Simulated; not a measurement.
# Ga2Si3: a trial structure relaxed, part 2 of 3

Where does Ga2Si3 go from the start given, A-type sesquioxide type (P-3m1, No. 164)?

DFT r2SCAN, scalar-relativistic, plane waves, PAW. Earlier steps stand in the parts before.

### Step 3. A loose first relaxation

input.yaml

```yaml
crystal:
  lattice:
    - [3.8692151247, 0.0, 0.0]
    - [-1.9346075624, 3.3508385907, 0.0]
    - [0.0, 0.0, 6.0198702321]
  atoms:
    - { symbol: Ga, position: [0.3333333333, 0.6666666667, 0.245] }
    - { symbol: Ga, position: [0.6666666667, 0.3333333333, 0.755] }
    - { symbol: Si, position: [0.0, 0.0, 0.0] }
    - { symbol: Si, position: [0.3333333333, 0.6666666667, 0.645] }
    - { symbol: Si, position: [0.6666666667, 0.3333333333, 0.355] }
basis:
  ecutwfc: 500
kpoints:
  mp_grid: { grid: [6, 6, 4] }
hamiltonian:
  xc: r2scan
scf:
  occupations: { method: gaussian, width: 0.1 }
  lower_state_search: "off"
output:
  forces: true
  stress: true
  eigenvalues: true
relax:
  adjacent_minimum: "off"
  f_tol: 0.04
  max_steps: 70
  cell: { stress_tol: 0.4 }
```

Command:

```sh
> dft run input.yaml --threads 1 --pin off --max-ram 2560MiB --backend cpu --events-out ev --progress --plain --runs-dir out
```

The program printed:

```text
Warning: RAYON_NUM_THREADS=1 ignored (pool sized by the plan → 1); use --threads N
Engine: dft, aarch64-unknown-linux-gnu
Pseudopotentials: kind: paw
Pseudopotential: Ga, paw, valence charge 13, recommended cutoff 500 eV (meta_gga), Ga.paw
Pseudopotential: Si, paw, valence charge 4, recommended cutoff 500 eV (meta_gga), Si.paw
Functional definition: r2SCAN
  parameter k0 = 0.174
  parameter k1 = 0.065
  parameter a1 = 4.9479
  exchange = r2scan_x(k0 = k0, k1 = k1, a1 = a1)
  correlation = r2scan_c
Crystal: 5 atoms, lattice volume = 78.048 Å³
Basis set: ecut = 500 eV, 1971 PW (Γ), exchange–correlation on 120×120×180 points (64 copies of the dense FFT grid, shifted against one another)
Bands: 24, of which v1, the nominal top of the filled ones, is band 19 counted from 1 (18 counted from 0)
Symmetry: 12 space group operations
Space group: P-3m1 (ITA 164), of the structure as read, at distance tolerance 4.3e-5 Å
k-points: 24 of 144
Non-local potential: Ga, projectors of the file, l = 0: 2, l = 1: 2, l = 2: 3, l = 3: 1
Non-local potential: Si, projectors of the file, l = 0: 2, l = 1: 2, l = 2: 2
PAW form: soft (Blöchl's): semilocal exchange-correlation on the pseudo side does not see the compensation charge
PAW frozen core: Ga, regenerated for the run's functional (the file was generated under x = pbe(κ = 0.804, μ = 0.2195149727645171), c = pbe(β = 0.06672455060314922))
PAW frozen core: Si, regenerated for the run's functional (the file was generated under x = pbe(κ = 0.804, μ = 0.2195149727645171), c = pbe(β = 0.06672455060314922))
PAW one-centre angular grid: Ga, 590 points (default); XC on 160 Gauss nodes
PAW one-centre angular grid: Si, 302 points (default); XC on 160 Gauss nodes
Initial density: superposition of atomic densities (neutral atoms: chi_scale 0, normalization atom), corrected by the library's trained network
Initial wavefunctions: pseudopotential atomic-orbital guess
Functional: x = r2scan, c = r2scan; τ floored in thin density (d = 2e-4 eV/Å³)
SCF iter   1: F=-9494.128318 eV  HF=-9494.190359 eV  |F-HF|=6.20e-2  |Δ(HF+E_count)|=         —  Δρ=9.52e-3  dr2=1.18e-1  dr2_τ=2.09e-2  ethr=1.77e-3  ⟨swp⟩=7.2  Hψ=2913  notcnv=0
preconditioner: auto → Kerker (q_TF=auto, 2.420 Å⁻¹)  [metal: Δε(μ)=0.044 eV  Ē_g=13.838 eV  σ=0.100 eV  W_gap=0.24  n_scr=22 (ndim 8)  ℏωp=25.9 eV  f_vac=0.000  D(μ)=2.12/eV (n_scr^D=22)]
SCF iter   2: F=-9494.205340 eV  HF=-9494.229099 eV  |F-HF|=2.38e-2  |Δ(HF+E_count)|=   3.87e-2  Δρ=3.60e-3  dr2=2.71e-2  dr2_τ=1.28e-4  ethr=3.12e-4  ⟨swp⟩=2.0  Hψ=1423  notcnv=0  defer=17
preconditioner: auto → Resta (q_TF=auto, 2.420 Å⁻¹)  ε∞=4.6  [insulator: Δε(μ)=0.125 eV  Ē_g=13.638 eV  σ=0.100 eV  W_gap=0.50  n_scr=22 (ndim 8)  ℏωp=25.9 eV  f_vac=0.000  D(μ)=2.09/eV (n_scr^D=22)  ε∞_Penn≈4.6]
SCF iter   3: F=-9494.219898 eV  HF=-9494.222700 eV  |F-HF|=2.80e-3  |Δ(HF+E_count)|=   6.40e-3  Δρ=2.28e-3  dr2=4.99e-3  dr2_τ=3.82e-5  ethr=7.13e-5  ⟨swp⟩=2.2  Hψ=1091  notcnv=0  defer=17
SCF iter   4: F=-9494.221568 eV  HF=-9494.221731 eV  |F-HF|=1.63e-4  |Δ(HF+E_count)|=   9.69e-4  Δρ=6.69e-4  dr2=3.93e-4  dr2_τ=1.74e-6  ethr=1.31e-5  ⟨swp⟩=2.6  Hψ=931  notcnv=0  defer=17
SCF iter   5: F=-9494.221676 eV  HF=-9494.221674 eV  |F-HF|=1.79e-6  |Δ(HF+E_count)|=   5.66e-5  Δρ=1.60e-4  dr2=1.88e-5  dr2_τ=1.07e-7  ethr=1.03e-6  ⟨swp⟩=2.2  Hψ=1040  notcnv=0  defer=17
SCF iter   6: F=-9494.221680 eV  HF=-9494.221680 eV  |F-HF|=4.55e-10  |Δ(HF+E_count)|=   5.74e-6  Δρ=2.91e-5  dr2=1.03e-6  dr2_τ=1.40e-8  ethr=4.94e-8  ⟨swp⟩=2.0  Hψ=767  notcnv=0  defer=17
SCF iter   7: F=-9494.221680 eV  HF=-9494.221680 eV  |F-HF|=4.52e-9  |Δ(HF+E_count)|=   1.72e-7  Δρ=9.05e-6  dr2=7.51e-8  dr2_τ=6.75e-10  ethr=2.63e-10  ⟨swp⟩=6.4  Hψ=2785  notcnv=0
SCF 1 converged in 7 iterations: F = -9494.221680 eV  dr2 = 7.51e-8
relax step   1: F+E_penalty+E_count = -9494.22167991 eV  Δ(F+E_penalty+E_count) = +0.000e0 eV  max|allowed force component| = 1.879e0 eV/Å  Δτ_max = 0.0000 Å  P = +17.368 GPa  Ω = 78.048 Å³  (7 SCF iters, dr2 threshold 1.00e-7 eV, accepted)
Crystal: 5 atoms, lattice volume = 86.388 Å³
Basis set: ecut = 500 eV, 2213 PW (Γ), exchange–correlation on 120×120×180 points (64 copies of the dense FFT grid, shifted against one another)
Initial density: handed on by an earlier stage of this run
Initial wavefunctions: those handed on with the density
iter 1 solved again at ethr=1.00e-4 eV; its pass at ethr=3.10e-3 eV (dr2=3.81e-2 eV) is discarded
SCF iter   1: F=-9494.859797 eV  HF=-9494.706044 eV  |F-HF|=1.54e-1  |Δ(HF+E_count)|=         —  Δρ=6.95e-3  dr2=3.86e-2  dr2_τ=5.04e-2  ethr=1.00e-4  ⟨swp⟩=1.7  Hψ=4272  notcnv=0
preconditioner: auto → Resta (q_TF=auto, 2.379 Å⁻¹)  ε∞=4.5  [insulator: Δε(μ)=0.124 eV  Ē_g=13.187 eV  σ=0.100 eV  W_gap=0.61  n_scr=22 (ndim 8)  ℏωp=24.6 eV  f_vac=0.002  D(μ)=1.44/eV (n_scr^D=2)  ε∞_Penn≈4.5]
SCF iter   2: F=-9494.885951 eV  HF=-9494.886406 eV  |F-HF|=4.55e-4  |Δ(HF+E_count)|=   1.80e-1  Δρ=3.31e-3  dr2=9.21e-3  dr2_τ=8.26e-5  ethr=1.00e-4  ⟨swp⟩=2.4  Hψ=1184  notcnv=0
SCF iter   3: F=-9494.886658 eV  HF=-9494.886436 eV  |F-HF|=2.22e-4  |Δ(HF+E_count)|=   2.97e-5  Δρ=1.44e-3  dr2=2.06e-3  dr2_τ=9.95e-6  ethr=2.42e-5  ⟨swp⟩=1.0  Hψ=672  notcnv=0
SCF iter   4: F=-9494.886772 eV  HF=-9494.886780 eV  |F-HF|=7.69e-6  |Δ(HF+E_count)|=   3.44e-4  Δρ=3.12e-4  dr2=9.89e-5  dr2_τ=5.50e-7  ethr=5.43e-6  ⟨swp⟩=2.6  Hψ=1025  notcnv=0
SCF iter   5: F=-9494.886770 eV  HF=-9494.886799 eV  |F-HF|=2.95e-5  |Δ(HF+E_count)|=   1.94e-5  Δρ=1.34e-4  dr2=1.49e-5  dr2_τ=1.78e-7  ethr=2.60e-7  ⟨swp⟩=2.0  Hψ=1027  notcnv=0
SCF iter   6: F=-9494.886789 eV  HF=-9494.886790 eV  |F-HF|=8.59e-7  |Δ(HF+E_count)|=   9.20e-6  Δρ=4.38e-5  dr2=1.49e-6  dr2_τ=1.24e-8  ethr=3.92e-8  ⟨swp⟩=2.0  Hψ=1027  notcnv=0
SCF iter   7: F=-9494.886790 eV  HF=-9494.886790 eV  |F-HF|=4.49e-8  |Δ(HF+E_count)|=   1.59e-7  Δρ=1.62e-5  dr2=2.28e-7  dr2_τ=2.03e-9  ethr=1.32e-9  ⟨swp⟩=7.2  Hψ=3250  notcnv=0
SCF 2 converged in 7 iterations: F = -9494.886790 eV  dr2 = 2.28e-7
relax step   2: F+E_penalty+E_count = -9494.88679041 eV  Δ(F+E_penalty+E_count) = -6.651e-1 eV  max|allowed force component| = 1.052e0 eV/Å  Δτ_max = 0.0340 Å  P = +4.842 GPa  Ω = 86.388 Å³  energy of the carried Pulay correction = -2.068e-3 eV  (7 SCF iters, dr2 threshold 5.00e-7 eV, accepted)
Crystal: 5 atoms, lattice volume = 89.461 Å³
Basis set: ecut = 500 eV, 2297 PW (Γ), exchange–correlation on 120×120×180 points (64 copies of the dense FFT grid, shifted against one another)
iter 1 solved again at ethr=3.66e-4 eV; its pass at ethr=3.10e-3 eV (dr2=1.39e-1 eV) is discarded
SCF iter   1: F=-9495.058030 eV  HF=-9494.955237 eV  |F-HF|=1.03e-1  |Δ(HF+E_count)|=         —  Δρ=1.01e-2  dr2=1.40e-1  dr2_τ=1.49e-1  ethr=3.66e-4  ⟨swp⟩=1.9  Hψ=4185  notcnv=0
preconditioner: auto → Kerker (q_TF=auto, 2.365 Å⁻¹)  [metal: Δε(μ)=0.077 eV  Ē_g=12.982 eV  σ=0.100 eV  W_gap=0.41  n_scr=22 (ndim 8)  ℏωp=24.2 eV  f_vac=0.000  D(μ)=2.26/eV (n_scr^D=22)]
SCF iter   2: F=-9495.155771 eV  HF=-9495.174167 eV  |F-HF|=1.84e-2  |Δ(HF+E_count)|=   2.19e-1  Δρ=5.66e-3  dr2=3.41e-2  dr2_τ=1.03e-4  ethr=3.66e-4  ⟨swp⟩=3.5  Hψ=1268  notcnv=0
SCF iter   3: F=-9495.171731 eV  HF=-9495.173846 eV  |F-HF|=2.12e-3  |Δ(HF+E_count)|=   3.21e-4  Δρ=1.62e-3  dr2=3.30e-3  dr2_τ=3.20e-5  ethr=8.96e-5  ⟨swp⟩=2.5  Hψ=1027  notcnv=0  defer=1
SCF iter   4: F=-9495.173289 eV  HF=-9495.173849 eV  |F-HF|=5.60e-4  |Δ(HF+E_count)|=   3.31e-6  Δρ=7.18e-4  dr2=4.95e-4  dr2_τ=3.91e-6  ethr=8.69e-6  ⟨swp⟩=2.0  Hψ=1120  notcnv=0  defer=1
SCF iter   5: F=-9495.173646 eV  HF=-9495.173671 eV  |F-HF|=2.51e-5  |Δ(HF+E_count)|=   1.78e-4  Δρ=3.76e-4  dr2=1.48e-4  dr2_τ=3.86e-7  ethr=1.30e-6  ⟨swp⟩=2.4  Hψ=1018  notcnv=0  defer=1
SCF iter   6: F=-9495.173671 eV  HF=-9495.173672 eV  |F-HF|=2.47e-7  |Δ(HF+E_count)|=   7.92e-7  Δρ=9.41e-5  dr2=9.93e-6  dr2_τ=6.42e-8  ethr=3.89e-7  ⟨swp⟩=2.3  Hψ=820  notcnv=0  defer=1
SCF iter   7: F=-9495.173674 eV  HF=-9495.173674 eV  |F-HF|=6.44e-9  |Δ(HF+E_count)|=   2.22e-6  Δρ=1.98e-5  dr2=5.15e-7  dr2_τ=8.59e-9  ethr=2.61e-8  ⟨swp⟩=2.0  Hψ=992  notcnv=0  defer=2
SCF iter   8: F=-9495.173674 eV  HF=-9495.173674 eV  |F-HF|=1.29e-8  |Δ(HF+E_count)|=   1.69e-7  Δρ=6.54e-6  dr2=2.71e-8  dr2_τ=5.79e-10  ethr=1.32e-9  ⟨swp⟩=7.5  Hψ=3274  notcnv=0
SCF 3 converged in 8 iterations: F = -9495.173674 eV  dr2 = 2.71e-8
relax step   3: F+E_penalty+E_count = -9495.17367414 eV  Δ(F+E_penalty+E_count) = -2.869e-1 eV  max|allowed force component| = 4.886e-1 eV/Å  Δτ_max = 0.1122 Å  P = +0.060 GPa  Ω = 89.461 Å³  energy of the carried Pulay correction = -2.779e-3 eV  (8 SCF iters, dr2 threshold 5.00e-7 eV, accepted)
[... 14 lines left out ...]
relax step   4: F+E_penalty+E_count = -9495.64171809 eV  Δ(F+E_penalty+E_count) = -4.680e-1 eV  max|allowed force component| = 9.253e-1 eV/Å  Δτ_max = 0.1815 Å  P = -2.573 GPa  Ω = 90.884 Å³  energy of the carried Pulay correction = -3.099e-3 eV  (8 SCF iters, dr2 threshold 5.00e-7 eV, accepted)
[... 14 lines left out ...]
relax step   5: F+E_penalty+E_count = -9496.01065929 eV  Δ(F+E_penalty+E_count) = -3.689e-1 eV  max|allowed force component| = 2.810e-1 eV/Å  Δτ_max = 0.1630 Å  P = -0.886 GPa  Ω = 91.166 Å³  energy of the carried Pulay correction = -3.162e-3 eV  (8 SCF iters, dr2 threshold 5.00e-7 eV, accepted)
[... 12 lines left out ...]
relax step   6: F+E_penalty+E_count = -9496.01944337 eV  Δ(F+E_penalty+E_count) = -8.784e-3 eV  max|allowed force component| = 3.163e-1 eV/Å  Δτ_max = 0.0753 Å  P = +0.846 GPa  Ω = 91.260 Å³  energy of the carried Pulay correction = -3.183e-3 eV  (7 SCF iters, dr2 threshold 5.00e-7 eV, accepted)
[... 12 lines left out ...]
relax step   7: F+E_penalty+E_count = -9496.04787717 eV  Δ(F+E_penalty+E_count) = -2.843e-2 eV  max|allowed force component| = 8.320e-3 eV/Å  Δτ_max = 0.0431 Å  P = -0.288 GPa  Ω = 91.178 Å³  energy of the carried Pulay correction = -3.165e-3 eV  (7 SCF iters, dr2 threshold 5.00e-7 eV, accepted)
Basis set: ecut = 500 eV, 2265 PW (Γ), exchange–correlation on 120×120×216 points (64 copies of the dense FFT grid, shifted against one another)
Initial wavefunctions: pseudopotential atomic-orbital guess (no wavefunctions were taken with the density)
iter 1 solved again at ethr=8.42e-7 eV; its pass at ethr=3.10e-3 eV (dr2=3.20e-4 eV) is discarded
SCF iter   1: F=-9496.053568 eV  HF=-9496.049628 eV  |F-HF|=3.94e-3  |Δ(HF+E_count)|=         —  Δρ=1.01e-3  dr2=3.00e-5  dr2_τ=1.20e-5  ethr=8.42e-7  ⟨swp⟩=2.5  Hψ=4200  notcnv=0
preconditioner: auto → Kerker (q_TF=auto, 2.358 Å⁻¹)  [metal: Δε(μ)=0.097 eV  Ē_g=13.056 eV  σ=0.100 eV  W_gap=0.43  n_scr=22 (ndim 8)  ℏωp=24.0 eV  f_vac=0.000  D(μ)=2.20/eV (n_scr^D=10)]
SCF iter   2: F=-9496.053595 eV  HF=-9496.052844 eV  |F-HF|=7.51e-4  |Δ(HF+E_count)|=   3.22e-3  Δρ=5.28e-4  dr2=1.60e-5  dr2_τ=3.88e-5  ethr=7.89e-8  ⟨swp⟩=2.0  Hψ=1124  notcnv=0
SCF iter   3: F=-9496.053601 eV  HF=-9496.053559 eV  |F-HF|=4.14e-5  |Δ(HF+E_count)|=   7.15e-4  Δρ=1.22e-4  dr2=6.77e-7  dr2_τ=2.12e-6  ethr=4.21e-8  ⟨swp⟩=2.0  Hψ=1124  notcnv=0
SCF iter   4: F=-9496.053607 eV  HF=-9496.053605 eV  |F-HF|=1.25e-6  |Δ(HF+E_count)|=   4.60e-5  Δρ=2.64e-5  dr2=1.36e-7  dr2_τ=6.55e-8  ethr=1.78e-9  ⟨swp⟩=2.0  Hψ=1028  notcnv=0
SCF iter   5: F=-9496.053607 eV  HF=-9496.053607 eV  |F-HF|=5.84e-9  |Δ(HF+E_count)|=   1.29e-6  Δρ=3.91e-6  dr2=9.89e-9  dr2_τ=3.89e-10  ethr=3.57e-10  ⟨swp⟩=2.0  Hψ=1015  notcnv=0
SCF iter   6: F=-9496.053607 eV  HF=-9496.053607 eV  |F-HF|=5.80e-9  |Δ(HF+E_count)|=   2.14e-9  Δρ=1.98e-6  dr2=2.44e-9  dr2_τ=2.90e-10  ethr=8.42e-12  ⟨swp⟩=4.2  Hψ=2059  notcnv=0
SCF 8 converged in 6 iterations: F = -9496.053607 eV  dr2 = 2.44e-9
relax step   8: F+E_penalty+E_count = -9496.05360660 eV  Δ(F+E_penalty+E_count) = -5.729e-3 eV  max|allowed force component| = 8.426e-3 eV/Å  Δτ_max = 0.0000 Å  P = -0.241 GPa  Ω = 91.178 Å³  stress off target by 2.68e-1 GPa  SCF on the basis re-selected at this cell (its energy is not comparable with the rows above)  (6 SCF iters)
basis re-selected at this cell: Δ(F+E_penalty+E_count) = -5.729e-3 eV, ΔP = +0.047 GPa vs the last step (what re-selecting the basis moved, of the pressure what is left beyond the Pulay correction that the steps carried, after the strain that the cell walked since its last selection, with what the two solves' SCF thresholds leave and, on support functions, any second-order correction that the steps lacked; it is no measure of the basis error at this ecutwfc). The dense FFT grid was sized anew with the basis: this SCF ran on 30×30×54 points, the steps before it on 30×30×45, so part of this shift can come from that change (see relax.cell in the input reference). This SCF's stress stands 2.68e-1 GPa from its target on what of the cell is left free (relax.cell.stress_tol is 4.00e-1 GPa) and its largest allowed force component is 8.43e-3 eV/Å (relax.f_tol is 4.00e-2 eV/Å): within both
SCF converged after 6 iterations
Free energy (F): -9496.053607 eV
Harris-Foulkes:  -9496.053607 eV  (|F-HF|=5.80e-9)
Internal energy: -9496.042604 eV  (E = F + TS)
E sigma→0 (E₀):  -9496.048105 eV
Entropy (-TS):   -0.011003 eV (-2.201 meV/atom)
Fermi energy:    8.527523 eV
--- Per-component energies (eV) ---
  E_band       = -79.895513
  E_kinetic    = 349.139198
  E_local      = -4449.822880  (includes V_loc(G=0)·N_el)
  E_nonlocal   = 924.644164
  E_hartree    = 2100.063685
  E_xc         = -279.220265
  E_vxc        = -268.797631  (∫ρ·V_xc dr)
  E_paw        = -5560.315636  (= ΣΔE_a)
  E_vpaw       = -847.718941  (= ΣTr[D̂ρ^β])
  E_aug_tail   = -0.000068  (compensation charges beyond the density's cutoff)
  E_vtau       = 12.533461  (kinetic-family band-sum trace: ∫τ·v_τ [+ j·A + Jᵃ·Aᵃ] dr)
  E_ewald      = -2578.995364
  E_core_change = -1.535439  (= ΣΔE_core)
  E_smearing   = -0.011003  (= −TS)
  E_closure    = -0.000000  (closes the sum)
  Σ components = -9496.053607   (vs F -9496.053607, Δ=0.00e0)
--- Forces (eV/Å), atoms counted from 1 ---
  atom   1  Ga     0.00000000     0.00000000    -0.00489535
  atom   2  Ga     0.00000000    -0.00000000     0.00489535
  atom   3  Si     0.00000000     0.00000000     0.00000000
  atom   4  Si    -0.00000000    -0.00000000     0.00842570
  atom   5  Si     0.00000000     0.00000000    -0.00842570
  max |Σ_I F_I| component: 2.78e-17 eV/Å
--- Stress (GPa, compression-positive) ---
       -0.268260      -0.000000       0.000000
       -0.000000      -0.268260      -0.000000
        0.000000      -0.000000      -0.186090
  P = ⅓ Tr σ = -0.2409 GPa (-2.409 kbar)
--- Band table (eV; the first three rows and the last of 24) ---
  k-point 0: bands = ["-6.9118", "-6.9118", "-6.9066", "-6.8971", "-6.8961", "-6.8961", "-6.8502", "-6.8502", "-6.8120", "-6.8120", "-4.5033", "-2.3320", "-0.2352", "6.6403", "7.1925", "7.1925", "7.5131", "9.2102", "9.2102", "9.7089", "11.4525", "11.4525", "11.6692", "11.6692"]
  k-point 1: bands = ["-6.9152", "-6.9124", "-6.9124", "-6.8953", "-6.8953", "-6.8870", "-6.8503", "-6.8503", "-6.8120", "-6.8120", "-4.3737", "-2.8457", "0.6620", "4.6077", "7.2091", "7.2091", "9.2766", "9.2766", "9.3131", "9.9652", "11.1948", "11.1948", "11.3787", "11.3787"]
  k-point 2: bands = ["-6.9197", "-6.9131", "-6.9131", "-6.8946", "-6.8946", "-6.8809", "-6.8504", "-6.8504", "-6.8121", "-6.8121", "-4.1709", "-3.3071", "2.4174", "2.4670", "7.2260", "7.2260", "9.3579", "9.3579", "9.5907", "10.8610", "10.8610", "11.0208", "11.2883", "11.2883"]
  k-point 23: bands = ["-6.9910", "-6.9232", "-6.9232", "-6.8718", "-6.8712", "-6.8712", "-6.8444", "-6.8169", "-6.8169", "-6.8157", "-0.4786", "-0.4786", "0.7592", "1.7514", "1.7514", "3.0951", "6.4636", "6.4636", "7.0218", "7.6028", "7.6028", "9.8259", "14.5931", "14.5931"]
--- Relaxed structure (7 steps of the walk, 7 accepted, 1 SCFs on fresh bases) ---
  F+E_penalty+E_count = -9496.05360660 eV   max|allowed force component| = 8.426e-3 eV/Å   (the final SCF, on the basis selected at the relaxed cell)
  cell:  # Å, volume = 91.1782 Å³
    - [3.80381919885982, 2.8379678652254426e-11, 2.7469555885864486e-17]
    - [-1.9019095994544875, 3.294204057601386, 2.746955588621948e-17]
    - [4.2738166898109023e-17, 7.40246764917964e-17, 7.276469225152403]
  atoms:
    - { symbol: Ga, position: [0.33333333333333337, 0.6666666666666667, 0.17702406784892627] }
    - { symbol: Ga, position: [0.6666666666666667, 0.33333333333333337, 0.8229759321510739] }
    - { symbol: Si, position: [-3.2819006526930977e-34, -1.436901459312096e-34, -1.383198036444045e-18] }
    - { symbol: Si, position: [0.33333333333333337, 0.6666666666666667, 0.5662845529296341] }
    - { symbol: Si, position: [0.6666666666666667, 0.33333333333333337, 0.4337154470703661] }
```

Wall time 96 s (1 thread of Arm Neoverse V1, shared host); peak memory 0.59 GiB.

Relaxation path:

| step | energy from step 1 (eV/cell) | largest force component (eV/Å) | pressure (GPa) | volume (Å³) |
| --- | --- | --- | --- | --- |
| 1 | 0.0000 | 1.8789 | 17.37 | 78.05 |
| 2 | -0.6651 | 1.0523 | 4.84 | 86.39 |
| 3 | -0.9520 | 0.4886 | 0.06 | 89.46 |
| 4 | -1.4200 | 0.9253 | -2.57 | 90.88 |
| 5 | -1.7890 | 0.2810 | -0.89 | 91.17 |
| 6 | -1.7978 | 0.3163 | 0.85 | 91.26 |
| 7 | -1.8262 | 0.0083 | -0.29 | 91.18 |
| 8 | -1.8319 | 0.0084 | -0.24 | 91.18 |

Step 1 is the start. Step 8 repeats the geometry before it on a plane-wave basis chosen anew for that cell, so its energy need not be comparable with the rows above.

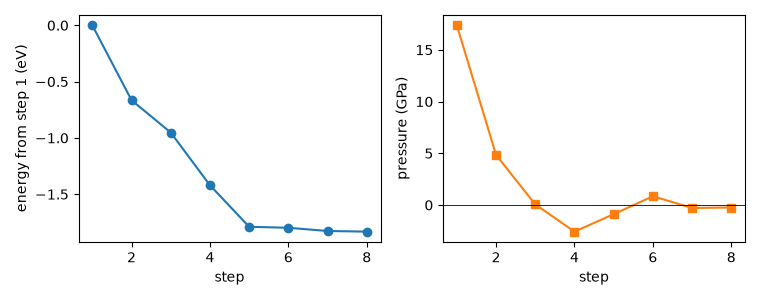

Energy and pressure along the relaxation.

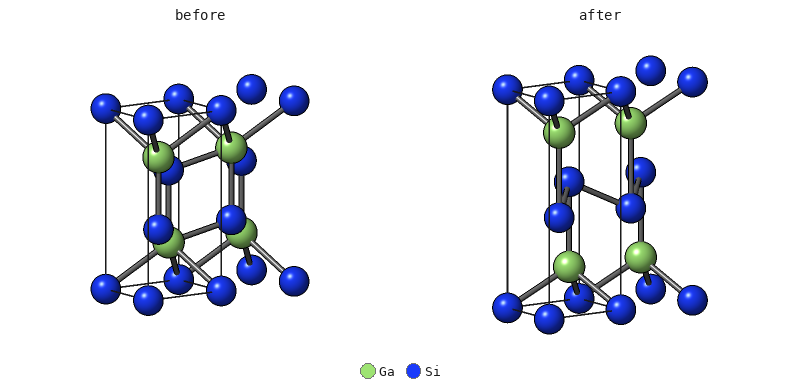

The structure before (left) and after (right) the relaxation, drawn at the same scale.

|  | before | after | change |
| --- | --- | --- | --- |
| a (Å) | 3.869 | 3.804 | -1.7 % |
| b (Å) | 3.869 | 3.804 | -1.7 % |
| c (Å) | 6.020 | 7.276 | +20.9 % |
| volume (Å³/atom) | 15.61 | 18.24 | +16.8 % |
| shortest distance (Å) | 2.330 | 2.399 | +2.9 % |
| space group (0.01 Å) | P-3m1 | P-3m1 | same |

Forces and stress were held to the start's 12 operations: a distortion of lower symmetry was not tested.

(Continued in part 3 of 3.)
